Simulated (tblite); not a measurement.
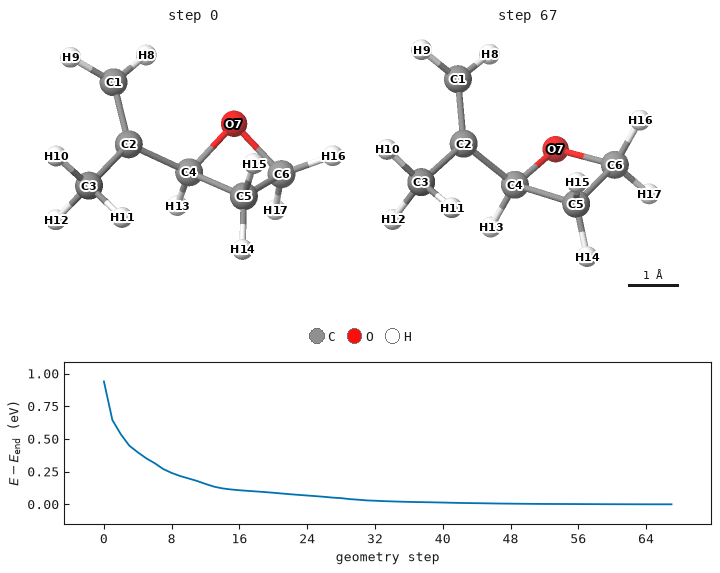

First and last geometry of a relaxation of C₆H₁₀O, with the history of the run. The picture is a ball-and-stick view, seen at a tilt.

Computed with GFN2-xTB geometry optimisation, gas phase (tblite 0.8.0). 

Q: What do the curves and the structures tell?

A: It converged. The energy falls by 0.940 eV in 67 geometry steps. The atom that moves furthest after the best rigid fit is H16 (0.92 Å). By element the largest moves are H 0.92 Å, O 0.80 Å, C 0.31 Å. Among the contacts that change: C3–H10 1.115 → 1.086 Å, C6–O7 1.400 → 1.427 Å, C4–O7 1.407 → 1.433 Å, C1–H8 1.102 → 1.076 Å. Bond angles that change, for instance: C4–O7–C6 84.7° → 92.5°, C4–C5–C6 76.8° → 84.6°, H14–C5–H15 117.8° → 110.1°. Among other motions, torsion angles change about C6–O7 by about 40°, C4–O7 by about 35°, C4–C5 by about 35°. The run took 0.25 s on 1 thread of Intel(R) Xeon(R) 6975P-C (shared host).
